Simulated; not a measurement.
## Lattice dynamics of NaH (model cell, started as NiAs type)

Aim: the vibrations of NaH (model cell, started as NiAs type), their spectra, and whether the structure is stable.

Program: an electronic-structure code. Level of theory: DFT PBE, scalar-relativistic, plane waves, PAW; PAW set soft_1. Results are calculated unless marked as measured.

The structure was built from a prototype and need not be the compound's stable phase.

### 1. The structure

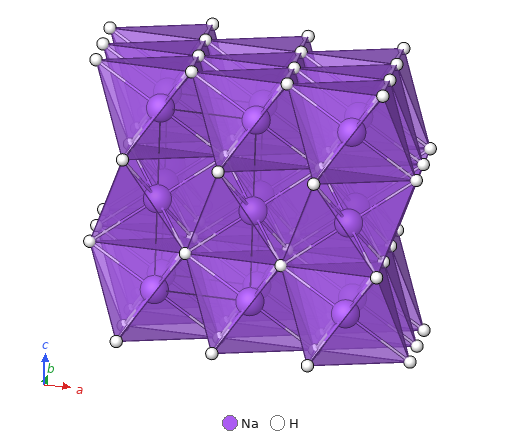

The starting structure, seen slightly off an axis (sodium purple, hydrogen white). 2×2×1 cells are drawn. Some periodic images of atoms are drawn too.

### 2. Bringing the structure to rest

The cell and atoms are relaxed, since residual forces and stress would shift the frequencies.

input.yaml

```yaml
crystal:
  lattice:
    - [3.31972, 0.0, 0.0]
    - [-1.65986, 2.87497, 0.0]
    - [0.0, 0.0, 5.31156]
  atoms:
    - { symbol: Na, position: [0.0, 0.0, 0.0] }
    - { symbol: Na, position: [0.0, 0.0, 0.5] }
    - { symbol: H, position: [0.333333, 0.666667, 0.25] }
    - { symbol: H, position: [0.666667, 0.333333, 0.75] }
kpoints:
  mp_grid: { grid: [9, 9, 4] }
hamiltonian:
  xc: pbe
  pseudopotentials: { kind: paw, paw: { folder: soft_1 } }
scf:
  occupations: { method: gaussian, width: 0.02 }
output:
  forces: true
  stress: true
  eigenvalues: true
relax:
  adjacent_minimum: "off"
  f_tol: 0.005
  max_steps: 80
  cell: { stress_tol: 0.05 }
```

Command:

```bash
dft run input.yaml --threads 4 --pin off --max-ram 10240MiB --backend cpu --events-out ev --progress --plain --runs-dir out
```

Numbers of over 12 decimals in the logs are rounded to 6 here.

Output:

```text
Warning: the atoms were moved onto the symmetric positions of the space group found under crystal.symmetry.tolerance 1.0e-5 (fractional; no operation is sought that the atoms, as they stand in a round, miss by more than twice it, and no atom is moved by as much as it), and the run uses the moved positions. Before a round's move an operation carried an atom to 3.32e-6 Å from where it should land, the largest such dist [...]
Engine: dft, aarch64-unknown-linux-gnu
Pseudopotentials: kind: paw
Pseudopotential: Na, paw, valence charge 9, recommended cutoff 420 eV (normal), soft_1/Na.paw
Pseudopotential: H, paw, valence charge 1, recommended cutoff 420 eV (normal), soft_1/H.paw
Functional definition: PBE
  parameter kappa = 0.804
  parameter beta = 0.066725
  exchange = pbe_x(kappa = kappa, mu = beta*pi^2/3)
  correlation = pbe_c(beta = beta)
Crystal: 4 atoms, lattice volume = 50.694 Å³
Basis set: ecut = 420 eV, 989 PW (Γ), exchange–correlation on 48×48×72 points (8 copies of the dense FFT grid, shifted against one another)
Bands: 14, of which v1, the nominal top of the filled ones, is band 10 counted from 1 (9 counted from 0)
Symmetry: 24 space group operations
Space group: P63/mmc (ITA 194), of the structure as read, at distance tolerance 3.7e-5 Å
k-points: 36 of 324
Non-local potential: Na, projectors of the file, l = 0: 3, l = 1: 2, l = 2: 1
Non-local potential: H, projectors of the file, l = 0: 2, l = 1: 1
PAW form: soft (Blöchl's): semilocal exchange-correlation on the pseudo side does not see the compensation charge
PAW one-centre angular grid: Na, 110 points (default); XC on 64 Gauss nodes
PAW one-centre angular grid: H, 110 points (default); XC on 64 Gauss nodes
Initial density: superposition of atomic densities (chi_scale 0.1, normalization cell, long waves kept (reshape's long-wave potential 0.00 eV rms))
Initial wavefunctions: pseudopotential atomic-orbital guess
Functional: x = pbe(κ = 0.804, μ = 0.219515), c = pbe(β = 0.066725)
SCF iter   1: F=—  HF=-3005.662189 eV  |F-HF|=—  |Δ(HF+E_count)|=         —  Δρ=5.80e-2  dr2=1.87e0  ethr=3.10e-3  ⟨swp⟩=6.0  Hψ=2547  notcnv=0
preconditioner: auto → none  [insulator: Δε(μ)=5.199 eV  Ē_g=23.879 eV  σ=0.020 eV  W_gap=1.00  n_scr=8 (ndim 8)  ℏωp=20.9 eV  f_vac=0.000  D(μ)=0.00/eV (n_scr^D=0)  ε∞_Penn≈1.8]
SCF iter   2: F=—  HF=-3005.060327 eV  |F-HF|=—  |Δ(HF+E_count)|=   6.02e-1  Δρ=1.40e-2  dr2=1.29e-1  ethr=3.10e-3  ⟨swp⟩=2.1  Hψ=1014  notcnv=0
SCF iter   3: F=—  HF=-3005.036119 eV  |F-HF|=—  |Δ(HF+E_count)|=   2.42e-2  Δρ=2.76e-3  dr2=1.84e-3  ethr=6.46e-4  ⟨swp⟩=2.0  Hψ=720  notcnv=0
SCF iter   4: F=—  HF=-3005.038621 eV  |F-HF|=—  |Δ(HF+E_count)|=   2.50e-3  Δρ=7.15e-4  dr2=1.17e-4  ethr=9.18e-6  ⟨swp⟩=2.0  Hψ=720  notcnv=0
SCF iter   5: F=—  HF=-3005.038818 eV  |F-HF|=—  |Δ(HF+E_count)|=   1.97e-4  Δρ=3.18e-5  dr2=4.51e-7  ethr=5.87e-7  ⟨swp⟩=3.0  Hψ=822  notcnv=0
SCF iter   6: F=—  HF=-3005.038832 eV  |F-HF|=—  |Δ(HF+E_count)|=   1.38e-5  Δρ=4.94e-6  dr2=4.07e-9  ethr=5.00e-10  ⟨swp⟩=6.9  Hψ=2531  notcnv=0
SCF iter   7: F=-3005.038832 eV  HF=-3005.038832 eV  |F-HF|=1.46e-10  |Δ(HF+E_count)|=   2.01e-9  Δρ=4.86e-7  dr2=6.87e-11  ethr=2.03e-11  ⟨swp⟩=2.0  Hψ=1512  notcnv=0
SCF 1 converged in 7 iterations: F = -3005.038832 eV  dr2 = 6.87e-11
  greatest PAW one-centre occupation: 0.999 electrons in one spin orbital (limit 2), on the Na atom at site 1 (counted from 0), in its partial waves of l = 0
relax step   1: F+E_penalty+E_count = -3005.03883156 eV  Δ(F+E_penalty+E_count) = +0.000e0 eV  max|allowed force component| = 1.852e-19 eV/Å  Δτ_max = 0.0000 Å  P = +3.535 GPa  Ω = 50.694 Å³  (7 SCF iters, dr2 threshold 1.00e-7 eV, accepted)
Crystal: 4 atoms, lattice volume = 53.688 Å³
Basis set: ecut = 420 eV, 1075 PW (Γ), exchange–correlation on 48×48×72 points (8 copies of the dense FFT grid, shifted against one another)
Initial density: handed on by an earlier stage of this run
Initial wavefunctions: those handed on with the density
iter 1 solved again at ethr=4.85e-5 eV; its pass at ethr=3.10e-3 eV (dr2=9.70e-3 eV) is discarded
SCF iter   1: F=—  HF=-3005.145908 eV  |F-HF|=—  |Δ(HF+E_count)|=         —  Δρ=4.02e-3  dr2=9.77e-3  ethr=4.85e-5  ⟨swp⟩=1.4  Hψ=3465  notcnv=0
preconditioner: auto → none  [insulator: Δε(μ)=3.783 eV  Ē_g=8.561 eV  σ=0.020 eV  W_gap=1.00  n_scr=10 (ndim 8)  ℏωp=10.1 eV  f_vac=0.000  D(μ)=0.00/eV (n_scr^D=0)  ε∞_Penn≈2.4]
SCF iter   2: F=—  HF=-3005.143031 eV  |F-HF|=—  |Δ(HF+E_count)|=   2.88e-3  Δρ=1.03e-3  dr2=7.22e-4  ethr=4.85e-5  ⟨swp⟩=2.0  Hψ=715  notcnv=0
SCF iter   3: F=—  HF=-3005.142979 eV  |F-HF|=—  |Δ(HF+E_count)|=   5.21e-5  Δρ=2.15e-4  dr2=2.02e-5  ethr=3.61e-6  ⟨swp⟩=2.0  Hψ=647  notcnv=0
SCF iter   4: F=—  HF=-3005.143089 eV  |F-HF|=—  |Δ(HF+E_count)|=   1.09e-4  Δρ=5.69e-5  dr2=1.15e-6  ethr=1.01e-7  ⟨swp⟩=2.0  Hψ=576  notcnv=0
SCF iter   5: F=-3005.143090 eV  HF=-3005.143090 eV  |F-HF|=5.36e-9  |Δ(HF+E_count)|=   1.40e-6  Δρ=4.09e-6  dr2=4.61e-9  ethr=2.00e-9  ⟨swp⟩=6.1  Hψ=2514  notcnv=0
SCF 2 converged in 5 iterations: F = -3005.143090 eV  dr2 = 4.61e-9
relax step   2: F+E_penalty+E_count = -3005.14309016 eV  Δ(F+E_penalty+E_count) = -1.043e-1 eV  max|allowed force component| = 2.711e-20 eV/Å  Δτ_max = 0.0000 Å  P = +1.616 GPa  Ω = 53.688 Å³  energy of the carried Pulay correction = -1.091e-3 eV  (5 SCF iters, dr2 threshold 4.00e-7 eV, accepted)
Crystal: 4 atoms, lattice volume = 56.014 Å³
Basis set: ecut = 420 eV, 1135 PW (Γ), exchange–correlation on 48×48×72 points (8 copies of the dense FFT grid, shifted against one another)
iter 1 solved again at ethr=2.71e-5 eV; its pass at ethr=3.10e-3 eV (dr2=5.42e-3 eV) is discarded
SCF iter   1: F=—  HF=-3005.182894 eV  |F-HF|=—  |Δ(HF+E_count)|=         —  Δρ=2.95e-3  dr2=5.44e-3  ethr=2.71e-5  ⟨swp⟩=2.4  Hψ=3828  notcnv=0
preconditioner: auto → none  [insulator: Δε(μ)=3.370 eV  Ē_g=8.352 eV  σ=0.020 eV  W_gap=1.00  n_scr=10 (ndim 8)  ℏωp=9.9 eV  f_vac=0.000  D(μ)=0.00/eV (n_scr^D=0)  ε∞_Penn≈2.4]
SCF iter   2: F=—  HF=-3005.181555 eV  |F-HF|=—  |Δ(HF+E_count)|=   1.34e-3  Δρ=8.23e-4  dr2=4.57e-4  ethr=2.71e-5  ⟨swp⟩=2.0  Hψ=716  notcnv=0
SCF iter   3: F=—  HF=-3005.181590 eV  |F-HF|=—  |Δ(HF+E_count)|=   3.48e-5  Δρ=2.20e-4  dr2=2.28e-5  ethr=2.28e-6  ⟨swp⟩=2.0  Hψ=588  notcnv=0
SCF iter   4: F=—  HF=-3005.181723 eV  |F-HF|=—  |Δ(HF+E_count)|=   1.33e-4  Δρ=8.36e-5  dr2=2.54e-6  ethr=1.14e-7  ⟨swp⟩=2.0  Hψ=851  notcnv=0
SCF iter   5: F=-3005.181724 eV  HF=-3005.181724 eV  |F-HF|=2.90e-8  |Δ(HF+E_count)|=   1.50e-6  Δρ=1.16e-5  dr2=3.41e-8  ethr=2.00e-9  ⟨swp⟩=6.7  Hψ=2524  notcnv=0
SCF 3 converged in 5 iterations: F = -3005.181724 eV  dr2 = 3.41e-8
relax step   3: F+E_penalty+E_count = -3005.18172441 eV  Δ(F+E_penalty+E_count) = -3.863e-2 eV  max|allowed force component| = 1.491e-19 eV/Å  Δτ_max = 0.0000 Å  P = +0.382 GPa  Ω = 56.014 Å³  energy of the carried Pulay correction = -1.891e-3 eV  (5 SCF iters, dr2 threshold 4.00e-7 eV, accepted)
[...]
relax step   4: F+E_penalty+E_count = -3005.18253440 eV  Δ(F+E_penalty+E_count) = -8.100e-4 eV  max|allowed force component| = 6.550e-20 eV/Å  Δτ_max = 0.0000 Å  P = -0.016 GPa  Ω = 56.951 Å³  energy of the carried Pulay correction = -2.208e-3 eV  (4 SCF iters, dr2 threshold 4.00e-7 eV, accepted)
[...]
relax step   5: F+E_penalty+E_count = -3005.18257080 eV  Δ(F+E_penalty+E_count) = -3.640e-5 eV  max|allowed force component| = 1.355e-20 eV/Å  Δτ_max = 0.0000 Å  P = +0.001 GPa  Ω = 56.901 Å³  energy of the carried Pulay correction = -2.190e-3 eV  (4 SCF iters, dr2 threshold 6.93e-9 eV, accepted)
[...]
relax step   6: F+E_penalty+E_count = -3005.18623913 eV  Δ(F+E_penalty+E_count) = -3.668e-3 eV  max|allowed force component| = 1.104e-29 eV/Å  Δτ_max = 0.0000 Å  P = +0.052 GPa  Ω = 56.901 Å³  stress off target by 1.01e-1 GPa  SCF on the basis re-selected at this cell (its energy is not comparable with the rows above)  (6 SCF iters)
[...]
relax step   7: F+E_penalty+E_count = -3005.18622838 eV  Δ(F+E_penalty+E_count) = +1.075e-5 eV  max|allowed force component| = 1.016e-19 eV/Å  Δτ_max = 0.0000 Å  P = +0.003 GPa  Ω = 57.020 Å³  energy of the carried Pulay correction = -3.873e-5 eV  (3 SCF iters, dr2 threshold 2.55e-8 eV, accepted)
iter 1 solved again at ethr=1.22e-7 eV; its pass at ethr=3.10e-3 eV (dr2=2.43e-5 eV) is discarded
SCF iter   1: F=—  HF=-3005.186258 eV  |F-HF|=—  |Δ(HF+E_count)|=         —  Δρ=7.74e-6  dr2=1.74e-8  ethr=1.22e-7  ⟨swp⟩=3.9  Hψ=4173  notcnv=0
preconditioner: auto → none  [insulator: Δε(μ)=3.369 eV  Ē_g=8.294 eV  σ=0.020 eV  W_gap=1.00  n_scr=10 (ndim 8)  ℏωp=9.8 eV  f_vac=0.000  D(μ)=0.00/eV (n_scr^D=0)  ε∞_Penn≈2.4]
SCF iter   2: F=—  HF=-3005.186256 eV  |F-HF|=—  |Δ(HF+E_count)|=   2.43e-6  Δρ=3.54e-6  dr2=4.38e-9  ethr=8.71e-11  ⟨swp⟩=2.4  Hψ=896  notcnv=0
SCF iter   3: F=—  HF=-3005.186256 eV  |F-HF|=—  |Δ(HF+E_count)|=   7.89e-9  Δρ=1.05e-6  dr2=2.85e-10  ethr=2.19e-11  ⟨swp⟩=2.0  Hψ=576  notcnv=0
SCF iter   4: F=-3005.186256 eV  HF=-3005.186256 eV  |F-HF|=5.46e-12  |Δ(HF+E_count)|=  1.25e-10  Δρ=2.20e-7  dr2=1.50e-11  ethr=1.00e-12  ⟨swp⟩=4.9  Hψ=1784  notcnv=0
SCF 8 converged in 4 iterations: F = -3005.186256 eV  dr2 = 1.50e-11
relax step   8: F+E_penalty+E_count = -3005.18625596 eV  Δ(F+E_penalty+E_count) = -2.757e-5 eV  max|allowed force component| = 1.559e-19 eV/Å  Δτ_max = 0.0000 Å  P = +0.003 GPa  Ω = 57.020 Å³  stress off target by 4.79e-3 GPa  SCF on the basis re-selected at this cell (its energy is not comparable with the rows above)  (4 SCF iters)
basis re-selected at this cell: Δ(F+E_penalty+E_count) = -2.757e-5 eV, ΔP = +0.000 GPa vs the last step (what re-selecting the basis moved, of the pressure what is left beyond the Pulay correction that the steps carried, after the strain that the cell walked since its last selection, with what the two solves' SCF thresholds leave and, on support functions, any second-order correction that the steps lacked; it is no m [...]
SCF converged after 4 iterations
Free energy (F): -3005.186256 eV
Harris-Foulkes:  -3005.186256 eV  (|F-HF|=5.46e-12)
Internal energy: -3005.186256 eV  (E = F + TS)
E sigma→0 (E₀):  -3005.186256 eV
Fermi energy:    2.368083 eV
--- Per-component energies (eV) ---
  E_band       = -459.658458
  E_kinetic    = 252.871628
  E_local      = -2991.992737  (includes V_loc(G=0)·N_el)
  E_nonlocal   = 557.783991
  E_hartree    = 1019.346909
  E_xc         = -92.119936
  E_vxc        = -118.507944  (∫ρ·V_xc dr)
  E_paw        = -587.600510  (= ΣΔE_a)
  E_vpaw       = -198.505498  (= ΣTr[D̂ρ^β])
  E_aug_tail   = -0.001676  (compensation charges beyond the density's cutoff)
  E_ewald      = -1163.473924
  E_smearing   = -0.000000  (= −TS)
  E_closure    = -0.000000  (closes the sum)
  Σ components = -3005.186256   (vs F -3005.186256, Δ=0.00e0)
--- Forces (eV/Å), atoms counted from 1 ---
  atom   1  Na     0.00000000    -0.00000000     0.00000000
  atom   2  Na    -0.00000000     0.00000000     0.00000000
  atom   3  H      0.00000000     0.00000000     0.00000000
  atom   4  H     -0.00000000    -0.00000000    -0.00000000
  max |Σ_I F_I| component: 3.61e-20 eV/Å
--- Stress (GPa, compression-positive) ---
        0.001550      -0.000000       0.000000
        0.000000       0.001550       0.000000
        0.000000       0.000000       0.004795
  P = ⅓ Tr σ = 0.0026 GPa (0.026 kbar)
--- Band table (eV; the first three rows and the last of 36) ---
  k-point 0: bands = [... 6 lower, -21.5604, -21.5420, -2.8702, -0.4517, 4.0526, 10.9147, 11.9854, 14.4192]
  k-point 1: bands = [... 6 lower, -21.5630, -21.5630, -2.6321, -1.0198, 5.0454, 9.6497, 12.1383, 13.2247]
  k-point 2: bands = [... 6 lower, -21.5693, -21.5693, -1.9570, -1.9570, 7.2121, 7.2121, 12.5553, 12.5553]
  k-point 35: bands = [... 6 lower, -21.6170, -21.6170, 0.5826, 0.5826, 5.8750, 5.8750, 7.2335, 7.2335]
--- Relaxed structure (6 steps of the walk, 6 accepted, 2 SCFs on fresh bases) ---
  F+E_penalty+E_count = -3005.18625596 eV   max|allowed force component| = 1.559e-19 eV/Å   (the final SCF, on the basis selected at the relaxed cell)
  cell:  # Å, volume = 57.0205 Å³
    - [3.344536, 0, 0.0]
    - [-1.672268, 2.896453, 0.0]
    - [0.0, 0.0, 5.886108]
  atoms:
    - { symbol: Na, position: [0, 0, 0] }
    - { symbol: Na, position: [0, 0, 0.5] }
    - { symbol: H, position: [0.333333, 0.666667, 0.25] }
    - { symbol: H, position: [0.666667, 0.333333, 0.75] }
```

The job ended after 3.8 s (4 threads of Arm Neoverse V1, shared host; peak memory 0.32 GiB; 13 s of CPU time).

Relaxation path:

| step | energy less that of the first step (eV) | largest force component (eV/Å) | pressure (GPa) | volume (Å³) |
| --- | --- | --- | --- | --- |
| 1 | 0.0000 | 0.0000 | 3.54 | 50.69 |
| 2 | -0.1043 | 0.0000 | 1.62 | 53.69 |
| 3 | -0.1429 | 0.0000 | 0.38 | 56.01 |
| 4 | -0.1437 | 0.0000 | -0.02 | 56.95 |
| 5 | -0.1437 | 0.0000 | 0.00 | 56.90 |
| 6* | -0.1474 | 0.0000 | 0.05 | 56.90 |
| 7 | -0.1474 | 0.0000 | 0.00 | 57.02 |
| 8* | -0.1474 | 0.0000 | 0.00 | 57.02 |

Relaxation steps marked * repeat the geometry before them on a plane-wave basis chosen anew for their cell, so energy and pressure can jump there.

The run keeps the 24 symmetry operations that it works with, so distortions that break them were not tested.

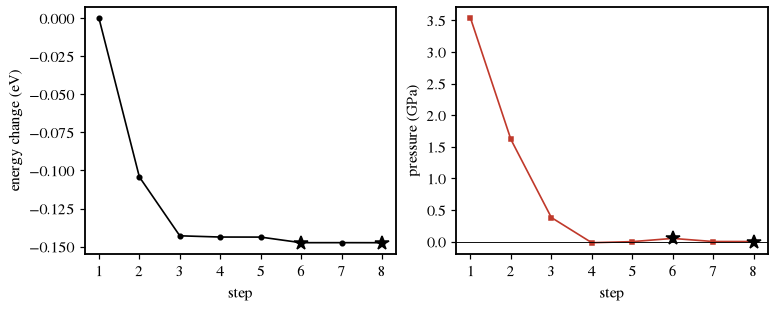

Energy and pressure along the relaxation. Stars mark steps on a basis chosen anew.

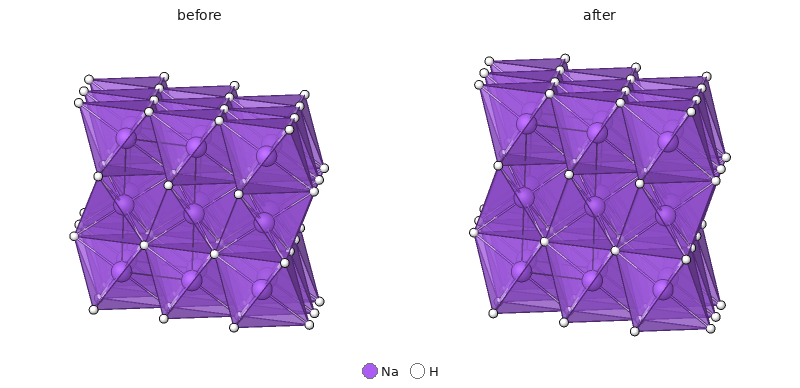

The structure before and after the relaxation, drawn at the same scale.

| conventional cell, symmetrised | before | after | change |
| --- | --- | --- | --- |
| a (Å) | 3.320 | 3.345 | +0.7 % |
| b (Å) | 3.320 | 3.345 | +0.7 % |
| c (Å) | 5.312 | 5.886 | +10.8 % |
| volume (Å³/atom) | 12.67 | 14.26 | +12.5 % |

A gap read on the k-mesh alone can miss the band edges.

Numbers from this step:

```
pressure           : 0.002631 GPa
gap on the k-mesh  : 3.369 eV
volume per atom    : 14.26 Å³
direct gap on mesh : 4.504 eV
```

In this step the volume went from 12.67 to 14.26 Å³/atom.

### 3. Bringing the structure to rest

The relaxation is repeated from its end on the same settings, as a check that it has come to rest.

input.yaml, the sections that differ from step 2:

```yaml
crystal:
  lattice:
    - [3.3445362967, 0.0, 0.0]
    - [-1.6722681483, 2.8964533968, 0.0]
    - [0.0, 0.0, 5.886107878]
  atoms:
    - { symbol: Na, position: [0.0, 0.0, 0.0] }
    - { symbol: Na, position: [0.0, 0.0, 0.5] }
    - { symbol: H, position: [0.3333333333, 0.6666666667, 0.25] }
    - { symbol: H, position: [0.6666666667, 0.3333333333, 0.75] }
# kpoints, hamiltonian, scf, output, relax: as in step 2
```

Output:

```text
[...]
Crystal: 4 atoms, lattice volume = 57.020 Å³
Basis set: ecut = 420 eV, 1135 PW (Γ), exchange–correlation on 48×48×80 points (8 copies of the dense FFT grid, shifted against one another)
Bands: 14, of which v1, the nominal top of the filled ones, is band 10 counted from 1 (9 counted from 0)
Symmetry: 24 space group operations
[...]
k-points: 36 of 324
[...]
--- Relaxed structure (1 steps of the walk, 1 accepted, 1 SCFs on fresh bases) ---
[...]
cell:  # Å, volume = 57.0205 Å³
    - [3.344536, -2.88674129962974e-11, 0.0]
    - [-1.672268, 2.896453, 0.0]
    - [0.0, 0.0, 5.886107878]
  atoms:
    - { symbol: Na, position: [0.0, 0.0, 0.0] }
    - { symbol: Na, position: [0.0, 0.0, 0.5] }
    - { symbol: H, position: [0.333333, 0.666667, 0.25] }
    - { symbol: H, position: [0.666667, 0.333333, 0.75] }
[key lines of the parts left out:]
SCF converged after 4 iterations
Free energy (F): -3005.186256 eV
Fermi energy:    2.368082 eV
P = ⅓ Tr σ = 0.0026 GPa (0.026 kbar)
```

It took 1.1 s on 4 threads; peak memory 0.31 GiB; 3.7 s of CPU time.

Little changed from the start: no atom moved by 0.005 Å and no cell edge by 0.1 %.

In this step the volume went from 14.26 to 14.26 Å³/atom.

(Part 1 of 3 ends here.)

[Logs are printed without paths, hosts, clocks, repeated set-up lines and the standing remarks that a program may print on its own settings, such as how far it seeks lower states.]

[Hosts, paths, dates, database ids (printed as entryN), source tags and the programs' standing remarks are cut or masked in the printed files.]
